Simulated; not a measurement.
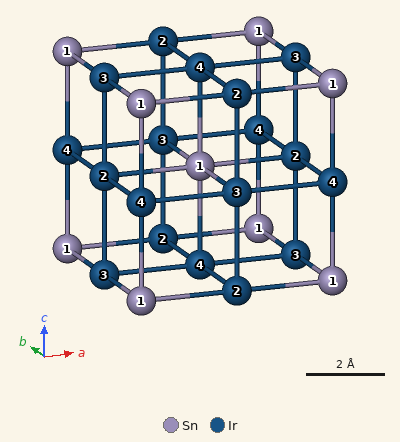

Figure 1. The structure as given in the input (ball-and-stick view of the cell 2 times as large as that of the calculation, set on its symmetry axes, seen slightly off an axis; atoms are numbered from 1 in the order of the input). An atom can appear more than once, as a periodic image. Near neighbours in the periodic cell (some may lie outside the picture): Sn has 6 Ir at 2.65 Å; Ir has 4 Ir at 2.65 Å and 2 Sn at 2.65 Å.

# Single-point calculation, with input and output: SnIr₃

SnIr₃ (Im-3m, 4 atoms in the cell), computed with DFT, PBE, plane waves, PAW.

The structure was made by a generator, so it may or may not be a known phase. The run did not end well. Figures and captions count atoms from 1; the log counts them from 0 in places.

The input
```yaml
crystal:
  lattice:
    - [-2.6482749736, 2.6482749736, 2.6482749736]
    - [2.6482749736, -2.6482749736, 2.6482749736]
    - [2.6482749736, 2.6482749736, -2.6482749736]
  atoms:
    - { symbol: Sn, position: [0.0, 0.0, 0.0] }
    - { symbol: Ir, position: [0.0, 0.5, 0.5] }
    - { symbol: Ir, position: [0.5, 0.0, 0.5] }
    - { symbol: Ir, position: [0.5, 0.5, 0.0] }
  symmetry: { detect: false }
basis:
  ecutwfc: 420
kpoints:
  mp_grid: { grid: [12, 12, 12] }
hamiltonian:
  xc: pbe
scf:
  occupations: { method: gaussian, width: 0.1 }
output:
  forces: true
  eigenvalues: true
  stress: true
```

Run on 1 thread of Intel Xeon (Sapphire Rapids), 16 GiB of memory available, shared host.

Launched with:
```bash
dft run input.yaml --threads 1 --pin off --max-ram 2560MiB --backend cpu --events-out ev --progress --plain --runs-dir out
```

What the program printed
```
Engine: dft, x86_64-unknown-linux-gnu
Pseudopotentials: kind: paw
Pseudopotential: Sn, paw, valence charge 14, recommended cutoff 420 eV (normal), Sn.paw
Pseudopotential: Ir, paw, valence charge 17, recommended cutoff 420 eV (normal), Ir.paw
Functional definition: PBE
  parameter kappa = 0.804
  parameter beta = 0.06672455060314922
  exchange = pbe_x(kappa = kappa, mu = beta*pi^2/3)
  correlation = pbe_c(beta = beta)
Crystal: 4 atoms, lattice volume = 74.293 Å³
Basis set: ecut = 420 eV, 1481 PW (Γ), exchange–correlation on 64×64×64 points (8 copies of the dense FFT grid, shifted against one another)
Bands: 39, of which v1, the nominal top of the filled ones, is band 33 counted from 1 (32 counted from 0)
Symmetry: 1 space group operations
k-points: 868 of 1728 (time reversal used)
Non-local potential: Sn, projectors of the file, l = 0: 2, l = 1: 2, l = 2: 2, l = 3: 2
Non-local potential: Ir, projectors of the file, l = 0: 3, l = 1: 2, l = 2: 2, l = 3: 1
PAW form: soft (Blöchl's): semilocal exchange-correlation on the pseudo side does not see the compensation charge
PAW one-centre angular grid: Sn, 590 points (default); XC on 64 Gauss nodes
PAW one-centre angular grid: Ir, 590 points (default); XC on 64 Gauss nodes
Initial density: superposition of atomic densities (neutral atoms: chi_scale 0, normalization atom), corrected by the library's trained network
Initial wavefunctions: pseudopotential atomic-orbital guess
Functional: x = pbe(κ = 0.804, μ = 0.2195149727645171), c = pbe(β = 0.06672455060314922)
SCF iter   1: F=—  HF=-41826.860284 eV  |F-HF|=—  |Δ(HF+E_count)|=         —  Δρ=9.26e-3  dr2=8.42e-2  ethr=1.77e-3  ⟨swp⟩=6.0  Hψ=123257  notcnv=0
preconditioner: auto → Kerker (q_TF=auto, 2.668 Å⁻¹)  [metal: Δε(μ)=0.003 eV  Ē_g=10.450 eV  σ=0.100 eV  W_gap=0.02  n_scr=18 (ndim 8)  ℏωp=27.6 eV  f_vac=0.000  D(μ)=8.09/eV (n_scr^D=134)]
SCF iter   2: F=—  HF=-41826.847773 eV  |F-HF|=—  |Δ(HF+E_count)|=   1.25e-2  Δρ=4.79e-3  dr2=2.80e-2  ethr=1.30e-4  ⟨swp⟩=1.4  Hψ=41490  notcnv=0  defer=4
```

What the run reported

```json
{"quantity": "outcome", "value": "stopped at the time limit"}
{"quantity": "space group (tolerance 0.01 Å)", "value": "Im-3m (229)"}
{"quantity": "wall time", "value": "69 s"}
{"quantity": "peak memory", "value": "1.7 GiB"}
```

What went wrong

Settings chosen away from the usual ones: crystal.symmetry set to {"detect": false}. The run was cut off by its time limit, so the output is incomplete.
